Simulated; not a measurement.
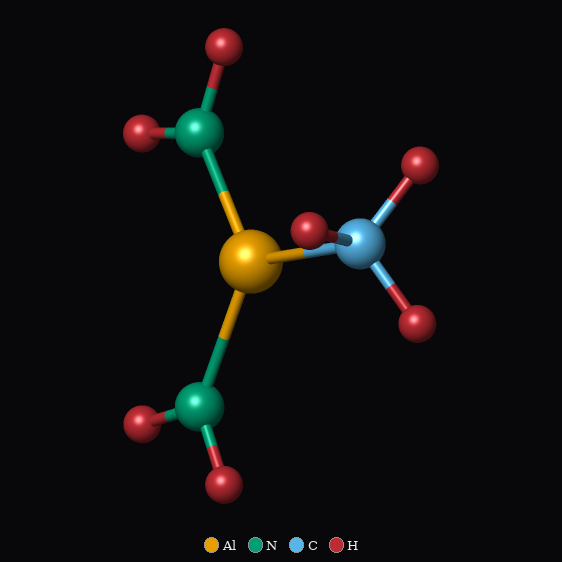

Sticks follow a distance rule. Harmonic vibrations computed with RKS PBE0-D4/def2-TZVP at a stationary point of the same level.

> Is this a minimum or a saddle point?

A minimum: no imaginary frequency, and the lowest mode lies at 26 cm⁻¹.

> List the wavenumbers.

27 modes: 26, 171, 198, 224, 253, 339, 366, 378, 569, 586, 663, 675, 694, 815, 878, 1222, 1446, 1448, 1565, 1575, 3041, 3117, 3126, 3615, 3615, 3704, 3704 cm⁻¹.

Time and hardware: a run of the PBE0-D4/def2-TZVP vibrational analysis behind this (11 atoms in its input) took 65 s of wall time on 4 threads of AMD EPYC 9B14. The host was shared, and the program was a development build.
